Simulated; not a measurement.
# Two runs on Zr

System: Zr (1 atom in the cell).
Method of run A: DFT r2SCAN, scalar-relativistic, plane waves, PAW, no spin polarisation.

The structure was built on a prototype by a generator; it need not be a known phase. Text and figures count atoms from 1; the logs count them from 0 in places.

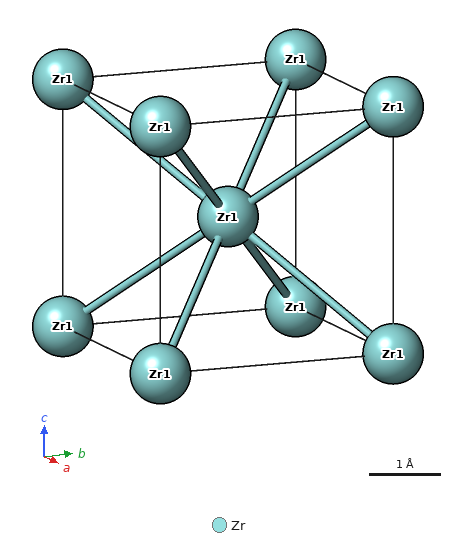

The structure (ball-and-stick view of the cell 2 times as large as that of the calculation, set on its symmetry axes, seen slightly off an axis; atoms are numbered from 1 in the order of the input).

### Input, run A
```yaml
crystal:
  lattice:
    - [-1.79396905, 1.79396905, 1.79396905]
    - [1.79396905, -1.79396905, 1.79396905]
    - [1.79396905, 1.79396905, -1.79396905]
  atoms:
    - { symbol: Zr, position: [0.0, 0.0, 0.0] }
basis:
  ecutwfc: 600
  ecutrho_ratio: 5
kpoints:
  mp_grid: { grid: [16, 16, 16] }
hamiltonian:
  xc: r2scan
scf:
  occupations: { method: gaussian, width: 0.05 }
output:
  forces: true
  stress: true
  eigenvalues: true
```

Hardware: 2 threads of an x86-64 CPU, shared host.

### Output, shortened to warnings, some set-up lines, iterations and results (run A)
```
Basis set: ecut = 600 eV, 767 PW (Γ), exchange–correlation on 120×120×120 points (64 copies of the dense FFT grid, shifted against one another)
Symmetry: 48 space group operations
k-points: 145 of 4096
Initial density: superposition of atomic densities (neutral atoms: chi_scale 0, normalization atom), corrected by the library's trained network
[...]
SCF iter   1: F=—  HF=-4194.881407 eV  |F-HF|=—  |Δ(HF+E_count)|=         —  Δρ=6.61e-3  dr2=6.37e-3  dr2_τ=3.39e-3  ethr=1.77e-3  ⟨swp⟩=5.1  Hψ=8477  notcnv=0
SCF iter   2: F=—  HF=-4194.907146 eV  |F-HF|=—  |Δ(HF+E_count)|=   2.57e-2  Δρ=3.16e-3  dr2=8.44e-4  dr2_τ=3.27e-4  ethr=5.31e-5  ⟨swp⟩=2.0  Hψ=3900  notcnv=0  defer=21
SCF iter   3: F=—  HF=-4194.907853 eV  |F-HF|=—  |Δ(HF+E_count)|=   7.07e-4  Δρ=9.19e-4  dr2=6.43e-5  dr2_τ=1.36e-5  ethr=7.03e-6  ⟨swp⟩=2.4  Hψ=2307  notcnv=0  defer=21
SCF iter   4: F=—  HF=-4194.907935 eV  |F-HF|=—  |Δ(HF+E_count)|=   8.18e-5  Δρ=1.40e-4  dr2=3.31e-6  dr2_τ=1.03e-7  ethr=5.36e-7  ⟨swp⟩=2.2  Hψ=1920  notcnv=0  defer=21
SCF iter   5: F=—  HF=-4194.907937 eV  |F-HF|=—  |Δ(HF+E_count)|=   1.71e-6  Δρ=7.46e-5  dr2=9.14e-7  dr2_τ=2.03e-8  ethr=2.76e-8  ⟨swp⟩=1.5  Hψ=1731  notcnv=0  defer=21
SCF iter   6: F=-4194.907938 eV  HF=-4194.907938 eV  |F-HF|=1.48e-8  |Δ(HF+E_count)|=   7.27e-7  Δρ=1.86e-5  dr2=3.70e-8  dr2_τ=2.41e-9  ethr=8.33e-10  ⟨swp⟩=3.6  Hψ=6187  …
SCF 1 converged in 6 iterations: F = -4194.907938 eV  dr2 = 3.70e-8
SCF converged after 6 iterations
Free energy (F): -4194.907938 eV
Harris-Foulkes:  -4194.907938 eV  (|F-HF|=1.48e-8)
Internal energy: -4194.905780 eV  (E = F + TS)
E sigma→0 (E₀):  -4194.906859 eV
Entropy (-TS):   -0.002158 eV (-2.158 meV/atom)
Fermi energy:    13.880022 eV
--- Per-component energies (eV) ---
  E_band       = -104.243445
  E_kinetic    = 332.095554
  E_local      = -621.037970  (includes V_loc(G=0)·N_el)
  E_nonlocal   = 80.340914
  E_hartree    = 191.751969
  E_xc         = -155.141374
  E_vxc        = -210.414878  (∫ρ·V_xc dr)
  E_paw        = -2971.153295  (= ΣΔE_a)
  E_vpaw       = -81.220365  (= ΣTr[D̂ρ^β])
  E_aug_tail   = -0.000002  (compensation charges beyond the density's cutoff)
  E_vtau       = 12.490876  (kinetic-family band-sum trace: ∫τ·v_τ [+ j·A + Jᵃ·Aᵃ] dr)
  E_ewald      = -1051.596834
  E_core_change = -0.164742  (= ΣΔE_core)
  E_smearing   = -0.002158  (= −TS)
  E_closure    = 0.000000  (closes the sum)
  Σ components = -4194.907938   (vs F -4194.907938, Δ=0.00e0)
--- Forces (eV/Å), atoms counted from 1 ---
  atom   1  Zr    -0.00000000     0.00000000     0.00000000
  max |Σ_I F_I| component: 3.70e-32 eV/Å
--- Stress (GPa, compression-positive) ---
       -0.416861       0.000000       0.000000
        0.000000      -0.416861      -0.000000
       -0.000000      -0.000000      -0.416861
  P = ⅓ Tr σ = -0.4169 GPa (-4.169 kbar)
```

The input of run B differs as follows (lines with − go, lines with + come):
```diff
-    - [-1.79396905, 1.79396905, 1.79396905]
-    - [1.79396905, -1.79396905, 1.79396905]
-    - [1.79396905, 1.79396905, -1.79396905]
+    - [-1.7915738949, 1.7915738949, 1.7915738949]
+    - [1.7915738949, -1.7915738949, 1.7915738949]
+    - [1.7915738949, 1.7915738949, -1.7915738949]
```

Predict how the results change.

With the same functional and potentials, run B lies 0.14 meV per atom lower. The pressure goes from −0.42 to −0.06 GPa. The volume per atom goes from 23.09 to 23.00 Å³. The number of SCF iterations is the same.

### Output, shortened to warnings, some set-up lines, iterations and results (run B)
```
Basis set: ecut = 600 eV, 767 PW (Γ), exchange–correlation on 120×120×120 points (64 copies of the dense FFT grid, shifted against one another)
Symmetry: 48 space group operations
k-points: 145 of 4096
Initial density: superposition of atomic densities (neutral atoms: chi_scale 0, normalization atom), corrected by the library's trained network
[...]
SCF iter   1: F=—  HF=-4194.881092 eV  |F-HF|=—  |Δ(HF+E_count)|=         —  Δρ=6.61e-3  dr2=6.28e-3  dr2_τ=3.48e-3  ethr=1.77e-3  ⟨swp⟩=5.1  Hψ=8475  notcnv=0
SCF iter   2: F=—  HF=-4194.907268 eV  |F-HF|=—  |Δ(HF+E_count)|=   2.62e-2  Δρ=3.16e-3  dr2=8.47e-4  dr2_τ=3.19e-4  ethr=5.24e-5  ⟨swp⟩=2.0  Hψ=3910  notcnv=0  defer=21
SCF iter   3: F=—  HF=-4194.907991 eV  |F-HF|=—  |Δ(HF+E_count)|=   7.23e-4  Δρ=9.10e-4  dr2=6.25e-5  dr2_τ=1.35e-5  ethr=7.06e-6  ⟨swp⟩=2.5  Hψ=2294  notcnv=0  defer=21
SCF iter   4: F=—  HF=-4194.908072 eV  |F-HF|=—  |Δ(HF+E_count)|=   8.05e-5  Δρ=1.44e-4  dr2=3.50e-6  dr2_τ=1.08e-7  ethr=5.21e-7  ⟨swp⟩=2.2  Hψ=1895  notcnv=0  defer=21
SCF iter   5: F=—  HF=-4194.908073 eV  |F-HF|=—  |Δ(HF+E_count)|=   1.79e-6  Δρ=7.56e-5  dr2=9.39e-7  dr2_τ=2.08e-8  ethr=2.91e-8  ⟨swp⟩=1.5  Hψ=1743  notcnv=0  defer=21
SCF iter   6: F=-4194.908074 eV  HF=-4194.908074 eV  |F-HF|=1.49e-8  |Δ(HF+E_count)|=   7.41e-7  Δρ=1.86e-5  dr2=3.77e-8  dr2_τ=2.33e-9  ethr=8.33e-10  ⟨swp⟩=3.6  Hψ=6187  …
SCF 1 converged in 6 iterations: F = -4194.908074 eV  dr2 = 3.77e-8
SCF converged after 6 iterations
Free energy (F): -4194.908074 eV
Harris-Foulkes:  -4194.908074 eV  (|F-HF|=1.49e-8)
Internal energy: -4194.905878 eV  (E = F + TS)
E sigma→0 (E₀):  -4194.906976 eV
Entropy (-TS):   -0.002197 eV (-2.197 meV/atom)
Fermi energy:    13.944668 eV
--- Per-component energies (eV) ---
  E_band       = -103.400643
  E_kinetic    = 332.214708
  E_local      = -619.177578  (includes V_loc(G=0)·N_el)
  E_nonlocal   = 80.360856
  E_hartree    = 191.210650
  E_xc         = -155.183161
  E_vxc        = -210.480751  (∫ρ·V_xc dr)
  E_paw        = -2971.163894  (= ΣΔE_a)
  E_vpaw       = -81.234116  (= ΣTr[D̂ρ^β])
  E_aug_tail   = -0.000002  (compensation charges beyond the density's cutoff)
  E_vtau       = 12.496507  (kinetic-family band-sum trace: ∫τ·v_τ [+ j·A + Jᵃ·Aᵃ] dr)
  E_ewald      = -1053.002714
  E_core_change = -0.164742  (= ΣΔE_core)
  E_smearing   = -0.002197  (= −TS)
  E_closure    = -0.000000  (closes the sum)
  Σ components = -4194.908074   (vs F -4194.908074, Δ=0.00e0)
--- Forces (eV/Å), atoms counted from 1 ---
  atom   1  Zr    -0.00000000     0.00000000     0.00000000
  max |Σ_I F_I| component: 7.60e-32 eV/Å
--- Stress (GPa, compression-positive) ---
       -0.061025       0.000000      -0.000000
        0.000000      -0.061025      -0.000000
       -0.000000       0.000000      -0.061025
  P = ⅓ Tr σ = -0.0610 GPa (-0.610 kbar)
```

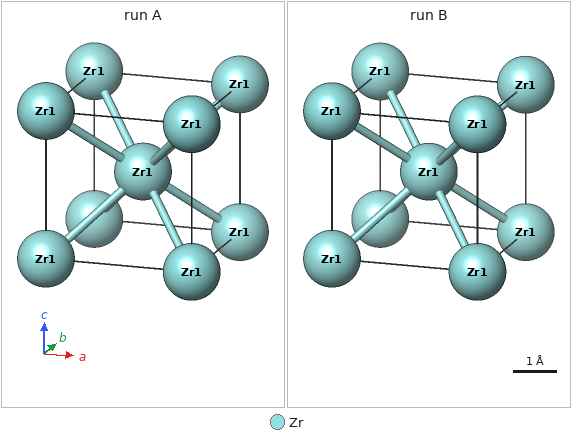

The two input geometries at one scale (ball-and-stick view of the cell 2 times as large as that of the calculation, set on its symmetry axes, seen slightly off an axis). No atom moves by more than 0.005 Å relative to the cell. The volume changes by −0.4 %, with a = b = c 3.588 → 3.583 Å (−0.1 %). Among the contacts that change: Zr1–Zr1 3.107 → 3.103 Å.

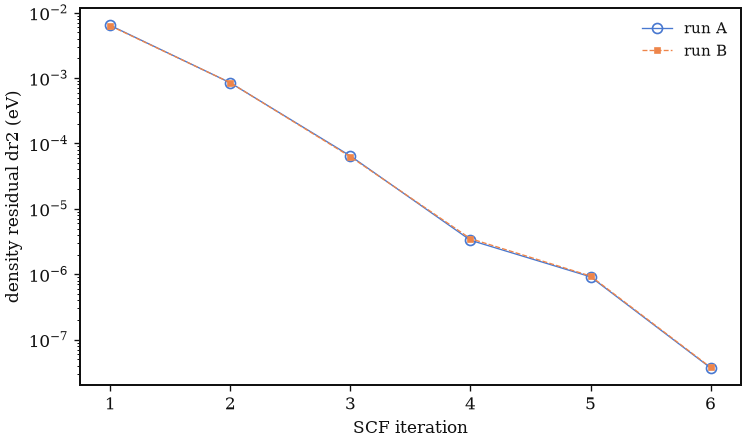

Convergence of the two runs: density residual dr2 against the SCF iteration. Run A takes 6 iterations in all, and run B takes 6.

### The two runs side by side

```tsv
quantity	run A	run B
outcome	converged	converged
free energy per atom (eV)	−4194.9079	−4194.9081
energy per atom, smearing taken to zero (eV)	−4194.9069	−4194.9070
gap on the mesh (eV)	0.00	0.00
pressure (GPa)	−0.42	−0.06
volume per atom (Å³)	23.09	23.00
largest force (eV/Å)	0.000	0.000
SCF iterations	6	6
irreducible k-points	145	145
plane waves at Γ	767	767
wall time (shared host)	2.2 s	2.1 s
```
